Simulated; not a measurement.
**BaTiO3 (model cell, started as cubic perovskite with Ti in the octahedra): following an unstable mode**

Which phase does BaTiO3 (model cell, started as cubic perovskite with Ti in the octahedra) fall into along its unstable mode, and how much energy does it gain?

Program: an electronic-structure code. Level of theory: DFT PBEsol, scalar-relativistic, plane waves, PAW; PAW set soft_1. Results are calculated unless marked as measured.

## Step 1: Starting point

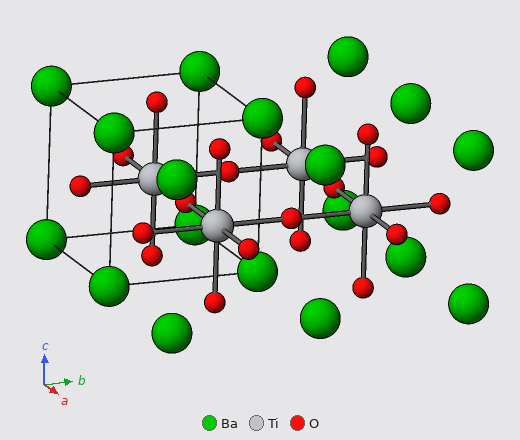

The starting structure, seen slightly off an axis (barium green, titanium light grey, oxygen red). 2×2×1 cells are drawn. Some periodic images of atoms are drawn too.

## Step 2: The dispersion

The cell comes from relaxations at this level that are not shown. Stability and thermal properties need the whole zone. Linear response on a 4×4×4 q mesh gives force constants as far as a supercell of that size would, and the tensors from the zone-centre run are typed in so that the long-range dipole term is interpolated apart.

The input, input.yaml:

```yaml
crystal:
  lattice:
    - [3.9701498195, 0.0, 0.0]
    - [0.0, 3.9701498195, 0.0]
    - [0.0, 0.0, 3.9701498195]
  atoms:
    - { symbol: Ba, position: [0.0, 0.0, 0.0] }
    - { symbol: Ti, position: [0.5, 0.5, 0.5] }
    - { symbol: O, position: [0.5, 0.5, 0.0] }
    - { symbol: O, position: [0.5, 0.0, 0.5] }
    - { symbol: O, position: [0.0, 0.5, 0.5] }
kpoints:
  mp_grid: { grid: [8, 8, 8] }
hamiltonian:
  xc: pbesol
  pseudopotentials: { kind: paw, paw: { folder: soft_1 }, xc_functional: pbe }
scf:
  occupations: { method: fixed }
output:
  eigenvalues: true
phonons:
  method: dfpt
  qmesh: [4, 4, 4]
  temperatures: { t_max: 1000, t_step: 50 }
  qpath:
    path:
      - [[0.0, 0.0, 0.0], [0.0, 0.5, 0.0], [0.5, 0.5, 0.0], [0.0, 0.0, 0.0], [0.5, 0.5, 0.5], [0.0, 0.5, 0.0]]
      - [[0.5, 0.5, 0.5], [0.5, 0.5, 0.0]]
    npoints: 10
  non_analytic_term:
    high_frequency_dielectric_tensor: [[6.7286, 0.0, 0.0], [0.0, 6.7286, 0.0], [0.0, 0.0, 6.7286]]
    born_effective_charges:
      - { species: Ba, tensor: [[2.7775, 0.0, 0.0], [0.0, 2.7775, 0.0], [0.0, 0.0, 2.7775]] }
      - { species: Ti, tensor: [[7.3419, 0.0, 0.0], [0.0, 7.3419, 0.0], [0.0, 0.0, 7.3419]] }
      - { species: O, tensor: [[-2.157, 0.0, 0.0], [0.0, -2.157, 0.0], [0.0, 0.0, -5.8054]] }
      - { species: O, tensor: [[-2.157, 0.0, 0.0], [0.0, -5.8054, 0.0], [0.0, 0.0, -2.157]] }
      - { species: O, tensor: [[-5.8054, 0.0, 0.0], [0.0, -2.157, 0.0], [0.0, 0.0, -2.157]] }
    source: "zone-centre run at this cell"
```

On the command line:

```console
dft run input.yaml --threads 4 --pin off --max-ram 16384MiB --backend cpu --events-out ev --progress --plain --runs-dir out
```

Numbers of over 12 decimals in the logs are rounded to 6 here.

Log:

```text
Engine: dft, aarch64-unknown-linux-gnu
Pseudopotentials: kind: paw
Pseudopotential: Ba, paw, valence charge 10, recommended cutoff 420 eV (normal), soft_1/Ba.paw
Pseudopotential: Ti, paw, valence charge 12, recommended cutoff 420 eV (normal), soft_1/Ti.paw
Pseudopotential: O, paw, valence charge 6, recommended cutoff 420 eV (normal), soft_1/O.paw
Functional definition: PBEsol
  exchange = pbesol_x
  correlation = pbesol_c
Crystal: 5 atoms, lattice volume = 62.578 Å³
Basis set: ecut = 420 eV, 1237 PW (Γ), exchange–correlation on 54×54×54 points (8 copies of the dense FFT grid, shifted against one another)
Bands: 25, of which v1, the nominal top of the filled ones, is band 20 counted from 1 (19 counted from 0)
Symmetry: 48 space group operations
k-points: 35 of 512
Non-local potential: Ba, projectors of the file, l = 0: 3, l = 1: 2, l = 2: 2, l = 3: 2
Non-local potential: Ti, projectors of the file, l = 0: 3, l = 1: 2, l = 2: 3, l = 3: 1
Non-local potential: O, projectors of the file, l = 0: 2, l = 1: 2, l = 2: 1
PAW form: soft (Blöchl's): semilocal exchange-correlation on the pseudo side does not see the compensation charge
PAW frozen core: Ba, regenerated for the run's functional, and the local potential with it (the file was generated under x = pbe(κ = 0.804, μ = 0.219515), c = pbe(β = 0.066725))
PAW frozen core: Ti, regenerated for the run's functional, and the local potential with it (the file was generated under x = pbe(κ = 0.804, μ = 0.219515), c = pbe(β = 0.066725))
PAW frozen core: O, regenerated for the run's functional, and the local potential with it (the file was generated under x = pbe(κ = 0.804, μ = 0.219515), c = pbe(β = 0.066725))
PAW one-centre angular grid: Ba, 194 points (default); XC on 64 Gauss nodes
PAW one-centre angular grid: Ti, 590 points (default); XC on 64 Gauss nodes
PAW one-centre angular grid: O, 110 points (default); XC on 64 Gauss nodes
Initial density: superposition of atomic densities (chi_scale 0.1, normalization cell, long waves kept (reshape's long-wave potential 0.00 eV rms))
Initial wavefunctions: pseudopotential atomic-orbital guess
Functional: x = pbesol(κ = 0.804, μ = 0.123457), c = pbesol(β = 0.046)
SCF iter   1: F=—  HF=-10028.074330 eV  |F-HF|=—  |Δ(HF+E_count)|=         —  Δρ=5.64e-2  dr2=2.12e0  ethr=3.10e-3  ⟨swp⟩=4.6  Hψ=3362  notcnv=0  defer=80
preconditioner: auto → Resta (q_TF=auto, 2.532 Å⁻¹)  ε∞=5.9  [insulator: Δε(μ)=2.222 eV  Ē_g=11.632 eV  n_scr=18 (ndim 8)  ℏωp=25.7 eV  f_vac=0.000  ε∞_Penn≈5.9]
SCF iter   2: F=—  HF=-10027.687008 eV  |F-HF|=—  |Δ(HF+E_count)|=   3.87e-1  Δρ=2.34e-2  dr2=4.49e-1  ethr=3.10e-3  ⟨swp⟩=2.6  Hψ=1675  notcnv=0  defer=41
SCF iter   3: F=—  HF=-10027.628895 eV  |F-HF|=—  |Δ(HF+E_count)|=   5.81e-2  Δρ=8.75e-3  dr2=4.90e-2  ethr=1.12e-3  ⟨swp⟩=2.0  Hψ=1435  notcnv=0  defer=72
SCF iter   4: F=—  HF=-10027.632284 eV  |F-HF|=—  |Δ(HF+E_count)|=   3.39e-3  Δρ=9.79e-3  dr2=5.97e-2  ethr=1.23e-4  ⟨swp⟩=2.4  Hψ=1655  notcnv=0  defer=75
SCF iter   5: F=—  HF=-10027.621994 eV  |F-HF|=—  |Δ(HF+E_count)|=   1.03e-2  Δρ=1.41e-3  dr2=9.00e-4  ethr=1.23e-4  ⟨swp⟩=2.0  Hψ=1335  notcnv=0  defer=80
SCF iter   6: F=—  HF=-10027.622450 eV  |F-HF|=—  |Δ(HF+E_count)|=   4.56e-4  Δρ=1.87e-4  dr2=2.13e-5  ethr=2.25e-6  ⟨swp⟩=2.1  Hψ=1421  notcnv=0  defer=97
SCF iter   7: F=—  HF=-10027.622461 eV  |F-HF|=—  |Δ(HF+E_count)|=   1.07e-5  Δρ=6.04e-5  dr2=2.00e-6  ethr=5.31e-8  ⟨swp⟩=2.0  Hψ=1357  notcnv=0  defer=39
SCF iter   8: F=—  HF=-10027.622460 eV  |F-HF|=—  |Δ(HF+E_count)|=   2.87e-7  Δρ=9.33e-6  dr2=4.91e-8  ethr=5.01e-9  ⟨swp⟩=2.3  Hψ=1336  notcnv=0  defer=36
SCF iter   9: F=—  HF=-10027.622460 eV  |F-HF|=—  |Δ(HF+E_count)|=   2.27e-8  Δρ=1.96e-6  dr2=2.82e-9  ethr=1.23e-10  ⟨swp⟩=2.1  Hψ=1452  notcnv=0  defer=36
SCF iter  10: F=—  HF=-10027.622460 eV  |F-HF|=—  |Δ(HF+E_count)|=  3.87e-10  Δρ=4.08e-7  dr2=1.06e-10  ethr=7.05e-12  ⟨swp⟩=2.6  Hψ=1479  notcnv=0  defer=36
SCF iter  11: F=-10027.622460 eV  HF=-10027.622460 eV  |F-HF|=0.00e0  |Δ(HF+E_count)|=  3.64e-12  Δρ=6.69e-8  dr2=2.64e-12  ethr=1.00e-12  ⟨swp⟩=10.7  Hψ=5077  notcnv=0
SCF 1 converged in 11 iterations: F = -10027.622460 eV  dr2 = 2.64e-12
  greatest PAW one-centre occupation: 0.998 electrons in one spin orbital (limit 2), on the Ti atom at site 1 (counted from 0), in its partial waves of l = 0
NSCF: frozen V_eff on 35 k-points
NSCF: frozen V_eff on 125 k-points
DFPT response loops at q = (0, 0, 0) (fractional): preconditioner auto → none (the input reference at scf.mixing.eps_inf says where Resta's filter doesn't serve); β = 0.50; Broyden in place of MSR1
NSCF: frozen V_eff on 400 k-points
DFPT response loops at q = (0, 0, 0.25) (fractional): preconditioner auto → Resta (q_TF=auto, 2.532 Å⁻¹)  ε∞=5.7 (no band partly filled); β = 1.00, the filter's whole step (`scf.mixing.beta` (0.50) is not read by the response loops at its default; to damp them type it under 1.00, their step now; it binds the ground state too); Broyden in place of MSR1
NSCF: frozen V_eff on 250 k-points
DFPT response loops at q = (0, 0, -0.5) (fractional): mixed as the last ones told, above
NSCF: frozen V_eff on 640 k-points
DFPT response loops at q = (0, 0.25, 0.25) (fractional): mixed as the last ones told, above
NSCF: frozen V_eff on 400 k-points
DFPT response loops at q = (0, 0.25, -0.5) (fractional): mixed as the last ones told, above
NSCF: frozen V_eff on 250 k-points
DFPT response loops at q = (0, -0.5, -0.5) (fractional): mixed as the last ones told, above
NSCF: frozen V_eff on 1024 k-points
DFPT response loops at q = (0.25, 0.25, 0.25) (fractional): mixed as the last ones told, above
NSCF: frozen V_eff on 640 k-points
DFPT response loops at q = (0.25, 0.25, -0.5) (fractional): mixed as the last ones told, above
NSCF: frozen V_eff on 400 k-points
DFPT response loops at q = (0.25, -0.5, -0.5) (fractional): mixed as the last ones told, above
NSCF: frozen V_eff on 250 k-points
DFPT response loops at q = (-0.5, -0.5, -0.5) (fractional): mixed as the last ones told, above
SCF converged after 11 iterations
Free energy (F): -10027.622460 eV
Harris-Foulkes:  -10027.622460 eV  (|F-HF|=0.00e0)
Internal energy: -10027.622460 eV  (E = F + TS)
E sigma→0 (E₀):  -10027.622460 eV
Fermi energy:    10.471432 eV
--- Per-component energies (eV) ---
  E_band       = -131.058695
  E_kinetic    = 945.867596
  E_local      = -2139.799686  (includes V_loc(G=0)·N_el)
  E_nonlocal   = 310.760499
  E_hartree    = 821.911242
  E_xc         = -527.765352
  E_vxc        = -550.532329  (∫ρ·V_xc dr)
  E_paw        = -6595.139449  (= ΣΔE_a)
  E_vpaw       = -341.179415  (= ΣTr[D̂ρ^β])
  E_aug_tail   = 0.002221  (compensation charges beyond the density's cutoff)
  E_ewald      = -2843.856218
  E_core_change = 0.396686  (= ΣΔE_core)
  E_smearing   = -0.000000  (= −TS)
  E_closure    = -0.000000  (closes the sum)
  Σ components = -10027.622460   (vs F -10027.622460, Δ=0.00e0)
--- Band table (eV; the first three rows and the last of 35) ---
  k-point 0: bands = [... 16 lower, 9.3053, 10.4000, 10.4000, 10.4000, 12.2916, 12.2916, 12.2916, 14.6519, ... 1 higher]
  k-point 1: bands = [... 16 lower, 9.1666, 9.9915, 10.2784, 10.2784, 12.3116, 12.6274, 12.6274, 14.6536, ... 1 higher]
  k-point 2: bands = [... 16 lower, 8.8657, 9.2606, 10.0533, 10.0533, 12.3609, 13.3059, 13.3059, 14.6564, ... 1 higher]
  k-point 34: bands = [... 16 lower, 8.1407, 10.4714, 10.4714, 10.4714, 14.8521, 14.8521, 14.8521, 17.3389, ... 1 higher]
--- Phonons (Γ-DFPT): 4 representative perturbations + reference (Σ response iterations 12) ---
  ASR residual: 1.170e-4 → 0.000e0 eV/Å²; symmetrization residual: 4.756e-6 eV/Å²
  ASR residual per site (eV/Å²): 1.70e-5 9.22e-5 1.17e-4 1.17e-4 1.17e-4
  Γ frequencies (cm⁻¹): -187.83 -187.83 -187.83 0.00 0.00 0.00 172.22 172.22 172.22 280.11 280.11 280.11 466.98 466.98 466.98
--- Phonons (arbitrary-q DFPT): 10 irreducible q on the 4×4×4 mesh ---
  q = [0.0000, 0.0000, 0.0000] (star 1, of the zone-centre solve; hermiticity 1.54e-6, symmetrization 4.66e-13): -187.83 -187.83 -187.83 -0.00 -0.00 -0.00 172.22 172.22 172.22 280.11 280.11 280.11 466.98 466.98 466.98
  q = [0.0000, 0.0000, 0.2500] (star 6, 9 solved perturbations in 1560 linear systems a pass and spin channel, the states on 200 of 512 k-point pairs; hermiticity 1.71e-7, symmetrization 4.98e-14): -164.86 -164.86 83.58 83.58 116.94 181.23 181.23 227.57 303.64 303.65 303.65 453.41 453.41 482.96 664.63
  q = [0.0000, 0.0000, -0.5000] (star 3, 9 solved perturbations in 975 linear systems a pass and spin channel, the states on 125 of 512 k-point pairs; hermiticity 2.56e-7, symmetrization 2.04e-13): -149.96 -149.96 107.84 107.84 151.01 197.43 197.43 275.87 322.03 332.51 332.51 434.18 434.18 520.93 657.61
  q = [0.0000, 0.2500, 0.2500] (star 12, 9 solved perturbations in 2460 linear systems a pass and spin channel, the states on 320 of 512 k-point pairs; hermiticity 5.47e-7, symmetrization 1.82e-14): -144.32 83.30 102.25 121.28 210.14 216.97 242.66 256.29 285.11 317.67 351.79 437.60 457.15 481.50 687.98
  q = [0.0000, 0.2500, -0.5000] (star 12, 15 solved perturbations on 200 of 512 k-point pairs; hermiticity 3.58e-7, symmetrization 3.56e-14): -132.14 106.93 107.37 109.27 237.25 249.71 255.77 288.66 308.58 339.38 394.42 412.94 438.82 499.44 693.02
  q = [0.0000, -0.5000, -0.5000] (star 3, 9 solved perturbations in 975 linear systems a pass and spin channel, the states on 125 of 512 k-point pairs; hermiticity 3.88e-7, symmetrization 2.60e-14): -122.97 106.89 107.84 107.84 202.14 279.05 279.05 346.03 346.03 353.51 397.61 440.22 440.22 463.54 714.25
  q = [0.2500, 0.2500, 0.2500] (star 8, 4 solved perturbations in 1376 linear systems a pass and spin channel, the states on 512 of 512 k-point pairs; hermiticity 3.09e-7, symmetrization 2.85e-13): 102.37 102.37 109.58 210.56 210.56 242.96 247.53 247.53 288.36 364.50 364.50 442.36 442.36 472.01 710.89
  q = [0.2500, 0.2500, -0.5000] (star 12, 9 solved perturbations in 2460 linear systems a pass and spin channel, the states on 320 of 512 k-point pairs; hermiticity 2.13e-7, symmetrization 2.08e-13): 106.56 109.66 120.27 219.19 228.86 231.19 231.37 290.54 352.54 376.37 397.94 416.74 427.64 478.13 719.65
  q = [0.2500, -0.5000, -0.5000] (star 6, 9 solved perturbations in 1560 linear systems a pass and spin channel, the states on 200 of 512 k-point pairs; hermiticity 1.86e-7, symmetrization 1.42e-13): 119.88 120.01 120.01 190.63 224.41 224.41 244.08 378.38 378.38 380.58 386.82 430.45 430.45 443.04 735.55
  q = [-0.5000, -0.5000, -0.5000] (star 1, 4 solved perturbations in 350 linear systems a pass and spin channel, the states on 125 of 512 k-point pairs; hermiticity 8.51e-8, symmetrization 1.16e-13): 131.50 131.50 131.50 177.83 177.83 177.83 361.60 361.60 396.66 396.66 396.66 420.29 420.29 420.29 749.35
  sum rule: each row above includes the acoustic sum rule's correction from the zone centre's row sums; it moved no ω² by more than (1.41 cm⁻¹)²
  mesh force constants: q→R imaginary residual 2.40e-18; ASR residual 1.170e-4 → 0.000e0 eV/Å²; symmetrization residual 7.105e-15 eV/Å²
  interpolated dispersion: 63 rows × 15 modes
  density of states and harmonic sums: on the 16×16×16 q-mesh, interpolated from the force constants of a 4×4×4 supercell (with the dipole–dipole term of supplied tensors)
  largest difference from the sums on the solved wave vectors: F 5.51e-2 eV, S 7.07e-5 and C_V 2.07e-5 eV/K
  zero-point energy: 0.273456 eV/cell   skipped modes (ω ≤ 0): 121, of them read as no rigid motion or as one in doubt: 118 (6.157e-1 modes/cell left out, lowest -187.83 cm⁻¹)   left out of the sums: 4.11e-2 of the cell's modes: C_V's classical limit lies that fraction below 3 k_B per atom; for a crystal, a wire or a layer, F and S can be off by more, and a phonons.interpolated_qmesh denser along its periods is the remedy for the sampling
```

Wall time 12 min (4 threads of Arm Neoverse V1, shared host); peak memory 2.2 GiB.

Numbers from this step:

| Item | Value |
| --- | --- |
| gap on the k-mesh | 1.820 eV |
| volume per atom | 12.52 Å³ |
| sum-rule residual before enforcement | 1.17e-4 eV/Å² |
| lowest frequency on the path | -187.8 cm⁻¹ |
| point group | m-3m |
| highest frequency on the path or at a solved wavevector | 749.4 cm⁻¹ |
| highest optical mode at the zone centre (no LO-TO term) | 467.0 cm⁻¹ |
| lowest optical zone-centre mode | -187.8 cm⁻¹ |
| lowest mode on the q mesh (acoustic modes at Γ apart) | -187.8 cm⁻¹ |

Frequencies (cm⁻¹) solved at each irreducible wavevector; negative means imaginary. Frequencies by wavevector, by row:

```csv
q in reciprocal lattice units,star,mode 1,mode 2,mode 3,mode 4,mode 13,mode 14,mode 15
0 0 0,1,-187.8,-187.8,-187.8,0,467,467,467
0 0 0.25,6,-164.9,-164.9,83.6,83.6,453.4,483,664.6
0 0 -0.5,3,-150,-150,107.8,107.8,434.2,520.9,657.6
0 0.25 0.25,12,-144.3,83.3,102.2,121.3,457.1,481.5,688
0 0.25 -0.5,12,-132.1,106.9,107.4,109.3,438.8,499.4,693
0 -0.5 -0.5,3,-123,106.9,107.8,107.8,440.2,463.5,714.2
0.25 0.25 0.25,8,102.4,102.4,109.6,210.6,442.4,472,710.9
0.25 0.25 -0.5,12,106.6,109.7,120.3,219.2,427.6,478.1,719.6
0.25 -0.5 -0.5,6,119.9,120,120,190.6,430.4,443,735.5
-0.5 -0.5 -0.5,1,131.5,131.5,131.5,177.8,420.3,420.3,749.4
```

Interpolated from a 4×4×4 q mesh, with the LO-TO term (at Γ the limit along the path; where Γ stands inside the path, tables give the limit on arrival). The phonon branches at the labelled points (cm⁻¹):

```csv
point,branch 1,branch 2,branch 3,branch 4,branch 12,branch 13,branch 14,branch 15
Γ,-188,-188,0,0,450,467,467,660
X,-150,-150,108,108,434,434,521,658
M,-123,107,108,108,440,440,464,714
Γ,-188,-188,0,0,450,467,467,660
R,132,132,132,178,420,420,420,749
X,-150,-150,108,108,434,434,521,658
jump to R,132,132,132,178,420,420,420,749
M,-123,107,108,108,440,440,464,714
```

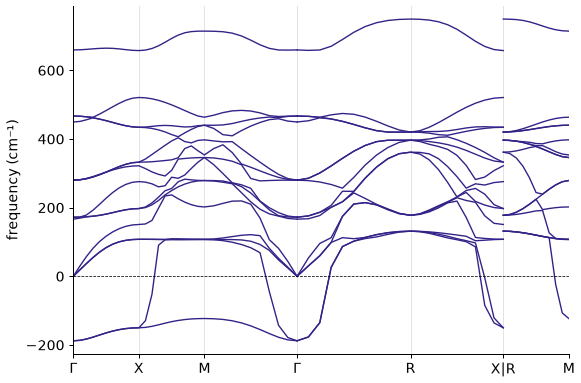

Phonon branches along the path.

Symmetry leaves 10 wavevectors to solve. The lowest mode among them, the acoustic zeros apart, lies at Γ and is imaginary, 187.8i cm⁻¹, so the energy falls along it.

## Step 3: The mode frozen in, largest atomic shift 0 Å

The mode followed lies at q = (0, 0, -0.5) with frequency 150.0i cm⁻¹ and is 2-fold degenerate, one of the unstable modes though not the softest. At small amplitude the distorted cell has space group no. 63 by a symmetry search on the positions. The undistorted cell that holds it gives the zero of energy on the same k mesh.

System of this step: BaTiO3 (model cell, started as cubic perovskite with Ti in the octahedra). It takes space group Pm-3m (No. 221, cubic). The conventional cell has a = 3.970 Å, b = 3.970 Å, c = 3.970 Å, α = 90.00°, β = 90.00°, γ = 90.00°. Nearest to Ba lie 12 O at 2.81 Å. Nearest to Ti lie 6 O at 1.99 Å. O has 2 Ti at 1.99 Å and 4 Ba at 2.81 Å nearest. Nearest to O lie 2 Ti at 1.99 Å and 4 Ba at 2.81 Å. Farther neighbours and most contacts between anions are not listed.

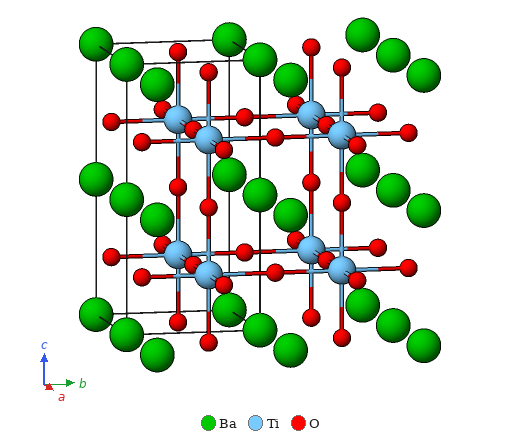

The cell of this step (barium green, titanium blue, oxygen red). 2×2×1 cells are drawn. Some periodic images of atoms are drawn too.

The input, input.yaml:

```yaml
crystal:
  lattice:
    - [3.9701498195, 0.0, 0.0]
    - [0.0, 3.9701498195, 0.0]
    - [0.0, 0.0, 7.940299639]
  atoms:
    - { symbol: Ba, position: [0.0, 0.0, 0.0] }
    - { symbol: Ba, position: [0.0, 0.0, 0.5] }
    - { symbol: Ti, position: [0.5, 0.5, 0.25] }
    - { symbol: Ti, position: [0.5, 0.5, 0.75] }
    - { symbol: O, position: [0.5, 0.5, 0.0] }
    - { symbol: O, position: [0.5, 0.5, 0.5] }
    - { symbol: O, position: [0.5, 0.0, 0.25] }
    - { symbol: O, position: [0.5, 0.0, 0.75] }
    - { symbol: O, position: [0.0, 0.5, 0.25] }
    - { symbol: O, position: [0.0, 0.5, 0.75] }
kpoints:
  mp_grid: { grid: [6, 6, 4] }
hamiltonian:
  xc: pbesol
  pseudopotentials: { kind: paw, paw: { folder: soft_1 }, xc_functional: pbe }
scf:
  occupations: { method: gaussian, width: 0.02 }
output:
  forces: true
  stress: true
  eigenvalues: true
```

Log:

```text
[...]
Crystal: 10 atoms, lattice volume = 125.156 Å³
Basis set: ecut = 420 eV, 2459 PW (Γ), exchange–correlation on 54×54×108 points (8 copies of the dense FFT grid, shifted against one another)
Bands: 50, of which v1, the nominal top of the filled ones, is band 40 counted from 1 (39 counted from 0)
Symmetry: 32 space group operations
[...]
k-points: 30 of 144
[...]
k-point 0: bands = [... 36 lower, 9.8012, 10.4001, 10.4001, 10.4001, 12.2910, 12.2910, 12.2910, 12.4325, ... 4 higher]
  k-point 1: bands = [... 36 lower, 9.8698, 9.9916, 10.2786, 10.2786, 12.3110, 12.4110, 12.6269, 12.6269, ... 4 higher]
  k-point 2: bands = [... 36 lower, 10.0535, 10.0535, 10.0535, 10.0535, 12.3602, 12.3602, 13.3053, 13.3053, ... 4 higher]
  k-point 29: bands = [... 36 lower, 9.9558, 9.9558, 10.4465, 10.4465, 14.4747, 14.4747, 14.4747, 14.4747, ... 4 higher]
[key lines of the parts left out:]
SCF converged after 8 iterations
Free energy (F): -20055.244328 eV
Fermi energy:    11.381322 eV
P = ⅓ Tr σ = 0.0044 GPa (0.044 kbar)
```

Elapsed: 3.8 s, on 4 threads; peak memory 0.54 GiB.

This step gave:

- pressure: 0.004411 GPa
- gap on the k-mesh: 1.819 eV
- energy from the undistorted cell: 0 meV/atom

At this level the gap is 1.82 eV on the k-mesh of the self-consistent run, which can miss the band edges.

(Part 1 of 3 ends here.)

[Logs are printed without paths, hosts, clocks, repeated set-up lines and the standing remarks that a program may print on its own settings, such as how far it seeks lower states.]

[Hosts, paths, dates, database ids (printed as entryN), source tags and the programs' standing remarks are cut or masked in the printed files.]
